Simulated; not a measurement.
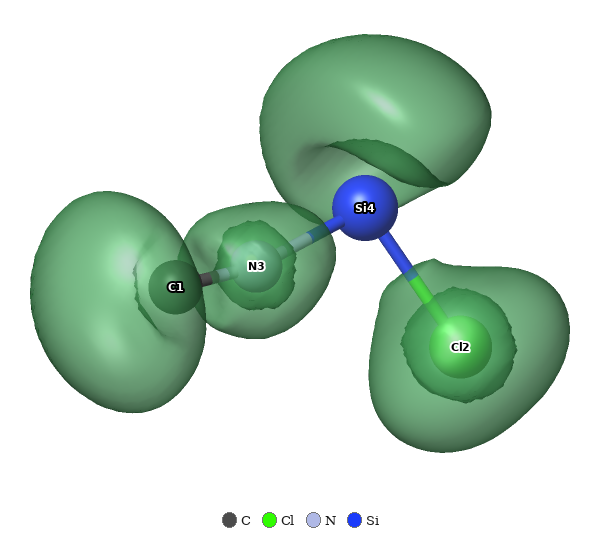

*CClNSi. Isosurface of the ELF at 0.75 (green), seen at a tilt. Only the valence region is drawn (cores and ρ < 0.01 e/Å³ removed).*

Geometry: r2SCAN-D4/def2-SVP.

Computed with an electronic-structure code, isolated molecule in a Gaussian basis; Kohn-Sham density functional theory, functional PBE0.

```tsv
atom	x (Å)	y (Å)	z (Å)
C	-0.6436	-0.3739	1.0787
Cl	2.4206	0.2862	-1.3819
N	-0.0947	0.0416	0.1072
Si	0.3929	0.7876	-1.4287
```

Question: Where are the electrons localised?

Answer: The ELF exceeds this value in one region on Cl in which the atom's valence shell and bonds are merged, one region on N in which the atom's valence shell and bonds are merged, one lobe on C, pointing away from the bonds (lone pairs) and one lobe on Si, pointing away from the bonds (lone pairs). Profiles from the grid: C–N (1.19 Å): the ELF peaks at about 0.85 between the atoms (a multiple bond). Si–N (1.78 Å): the ELF peaks at about 0.90 between the atoms, as expected for a polar covalent bond.

Cost: the run behind this (4 atoms in its input) took 12 s of wall time on one thread of AMD EPYC (Zen 3). Command: `dft run input.yaml --threads 1 --pin off --max-ram 2610MiB --events-out events.jsonl --progress --plain --runs-dir runs`. The host was shared, so the time is rough. The program was a development build.
